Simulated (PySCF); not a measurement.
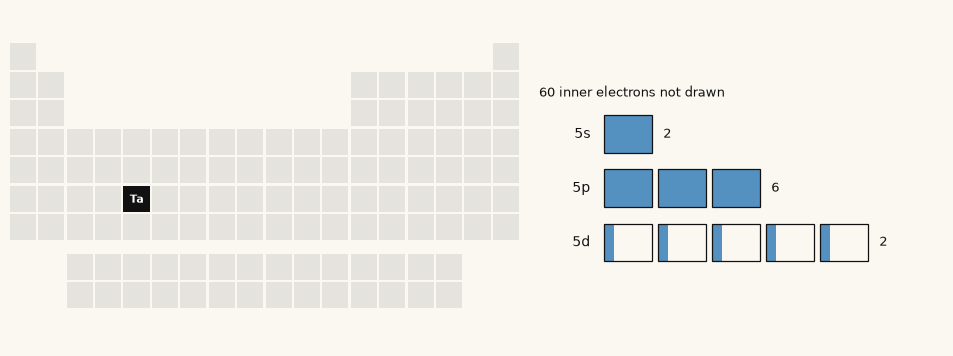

**Figure 1.** Left, the place of tantalum in the periodic table; right, the outer shells of the nominal configuration: a box for each of the 2l + 1 orbitals, shaded by the share of the shell that is filled, with the electron count at the right.

# Ta³⁺: atomic calculation

Ta³⁺, configuration 1s2 2s2 2p6 3s2 3p6 3d10 4s2 4p6 4d10 4f14 5s2 5p6 5d2, multiplicity 3. Computed at this level: unrestricted wB97X, aug-cc-pVDZ-PP with ECP60, scalar-relativistic core potential (PySCF).

## Input file
```python
from pyscf import gto, scf, dft, mp, cc
mol = gto.M(atom="Ta 0 0 0", charge=3, spin=2, symmetry="D2h",
            basis="aug-cc-pVDZ-PP",
            ecp="aug-cc-pVDZ-PP")
mf = dft.UKS(mol, xc="WB97X")
mf.irrep_nelec = {'Ag': (2, 1), 'B1g': (1, 0), 'B1u': (1, 1), 'B2u': (1, 1), 'B3u': (1, 1)}
mf.kernel()
```

The script is an equivalent of what the driver set up; the driver started from orbitals of its own, so the log can be shorter than this script's would be, and it computed the properties (radii, ⟨L²⟩, response) afterwards. It held the occupations shell by shell, which the script's counts by irreducible representation don't always enforce.

Hardware: 1 CPU thread, shared host.

## Log (extracts)
```
damping factor = 0
level_shift factor = 0
DIIS = <class 'pyscf.scf.diis.CDIIS'>
diis_start_cycle = 1
diis_space = 10
diis_damp = 0
SCF conv_tol = 1e-09
SCF conv_tol_grad = None
number electrons alpha = 6  beta = 4
XC functionals = WB97X
    J.-D. Chai and M. Head-Gordon.,  J. Chem. Phys. 128, 084106 (2008)
cycle= 1 E= -55.5946962299775  delta_E= -0.00259  |g|= 0.00972  |ddm|= 0.724
cycle= 2 E= -55.5947301633958  delta_E= -3.39e-05  |g|= 0.00124  |ddm|= 0.109
cycle= 3 E= -55.5947306817569  delta_E= -5.18e-07  |g|= 0.000154  |ddm|= 0.0114
cycle= 4 E= -55.5947306918903  delta_E= -1.01e-08  |g|= 9.77e-06  |ddm|= 0.00144
cycle= 5 E= -55.5947306919529  delta_E= -6.26e-11  |g|= 1.18e-06  |ddm|= 7.21e-05
converged SCF energy = -55.5947306919529  <S^2> = 2.0006072  2S+1 = 3.0004048
```

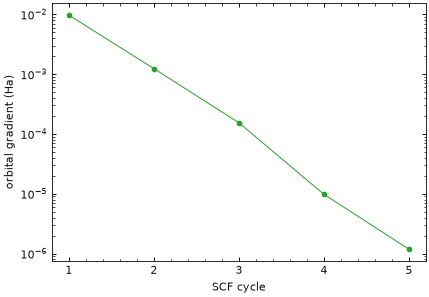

**Figure 2.** Convergence: orbital gradient against the SCF cycle. The residual falls at every step. It goes from 0.0097 to 1.2×10⁻⁶ in 5 steps.

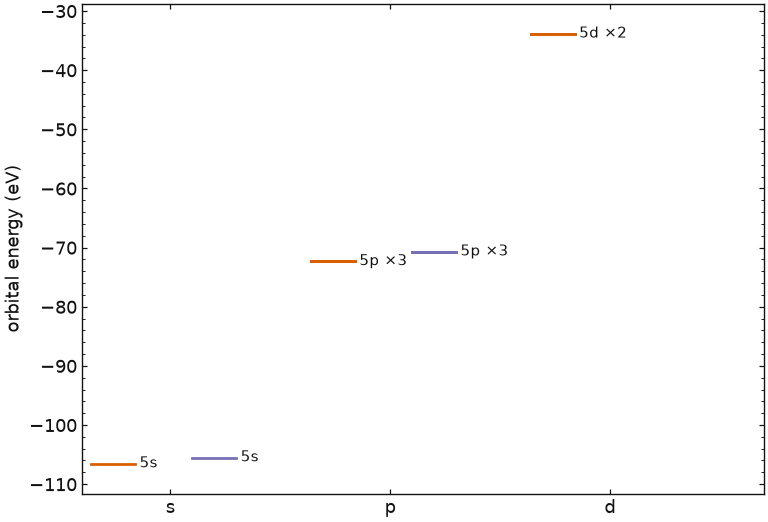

**Figure 3.** Orbital energies of the mean field, from the top down to −106.5 eV, by angular momentum, α spin at the left of each column and β at the right; ×n counts the orbitals under one label. The highest filled orbital is 5d α at −33.8 eV, the lowest empty one d α at −24.6 eV.

## Summary

- outcome: converged
- total energy (valence electrons, under a core potential): −55.594731 hartree
- ⟨S²⟩: 2.001
- ⟨L²⟩: 12.01
- static polarisability: 7.14 bohr³
- C₆ of the like pair: 32.0 hartree bohr⁶
- SCF iterations: 5
- CPU time: 13 s (integrals apart)
